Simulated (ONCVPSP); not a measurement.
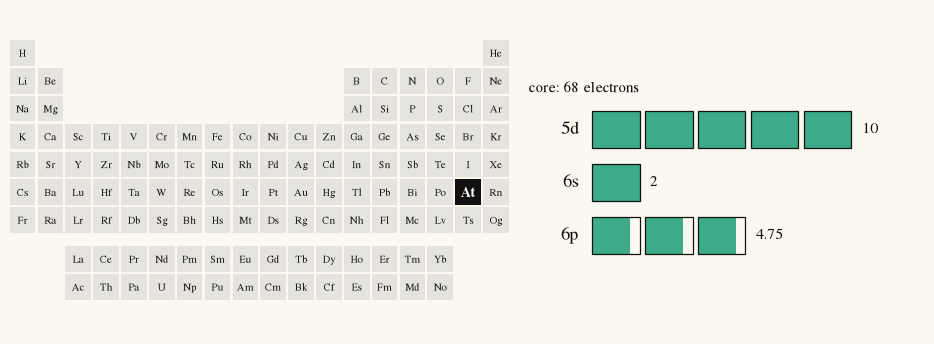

Left, the place of astatine in the periodic table; right, the valence shells of the reference configuration: a box for each of the 2l + 1 orbitals, shaded by the share of the shell that is filled, with the electron count at the right. The shells are those of the unaltered input.

## Pseudopotential generation, with input and output: At

System: astatine (At, Z = 85), core [Xe] 4f14, reference valence 5d10 6s2 6p4.75 (an ion of charge +0.25), valence charge 17. (This line and the method describe the unaltered input from which the odd one was made.)
Method: ONCV potential, PBE, scalar-relativistic, made with ONCVPSP 4.0.1.

### Input file
```
# ATOM AND REFERENCE CONFIGURATION
# atsym  z   nc   nv     iexc    psfile
  At 85.00   12    3        4      upf
#
#   n    l    f
    1    0    2.00
    2    0    2.00
    2    1    6.00
    3    0    2.00
    3    1    6.00
    3    2   10.00
    4    0    2.00
    4    1    6.00
    4    2   10.00
    4    3   14.00
    5    0    2.00
    5    1    6.00
    5    2   10.00
    6    0    2.00
    6    1    4.75
#
# PSEUDOPOTENTIAL AND OPTIMIZATION
# lmax
    1
#
#   l,   rc,      ep,       ncon, nbas, qcut
    0    1.45    0.00    3    8    4.00
    1    1.95    0.00    4    9    4.00
    2    1.50    0.00    4    9   10.00
#
# LOCAL POTENTIAL
# lloc, lpopt,  rc(5),   dvloc0
    4    5    1.40    0.00
#
# VANDERBILT-KLEINMAN-BYLANDER PROJECTORs
# l, nproj, debl
    0    2    2.50
    1    2    2.40
    2    3    1.00
#
# MODEL CORE CHARGE
# icmod, fcfact, rcfact
    0    0.00    0.00
#
# LOG DERIVATIVE ANALYSIS
# epsh1, epsh2, depsh
   -3.00    5.00    0.02
#
# OUTPUT GRID
# rlmax, drl
    6.00    0.01
#
# TEST CONFIGURATIONS
# ncnf
    4
# nvcnf
#   n    l    f
    3
    5    2   10.00
    6    0    2.00
    6    1    5.00
#
    3
    5    2   10.00
    6    0    2.00
    6    1    4.00
#
    3
    5    2   10.00
    6    0    2.00
    6    1    3.00
#
    3
    5    2    9.00
    6    0    2.00
    6    1    5.00
#
```

Hardware: 1 CPU thread, shared host.

Command:
```bash
oncvpsp.x < At.dat > At.out
```

### The program's output (extracts)
```
ONCVPSP  (Optimized Norm-Conservinng Vanderbilt PSeudopotential)
scalar-relativistic version 4.0.1

ONCVPSP  (Optimized Norm-Conservinng Vanderbilt PSeudopotential)
scalar-relativistic version 4.0.1 03/01/2019

While it is not required under the terms of the GNU GPL, it is
suggested that you cite D. R. Hamann, Phys. Rev. B 88, 085117 (2013)
in any publication utilizing these pseudopotentials.

Read ERROR, input data file line  29
Program will stop
```

### What the run reported

| quantity | value |
| --- | --- |
| outcome | refused by the program |

### Diagnosis

One thing in this input was made wrong on purpose: lmax lowered by one with the lists unchanged. The generator stopped with the message “Read ERROR, input data file line 29”.

Time and hardware: the ONCVPSP run behind this lasted 0.01 s of wall time on one thread (processor not recorded).
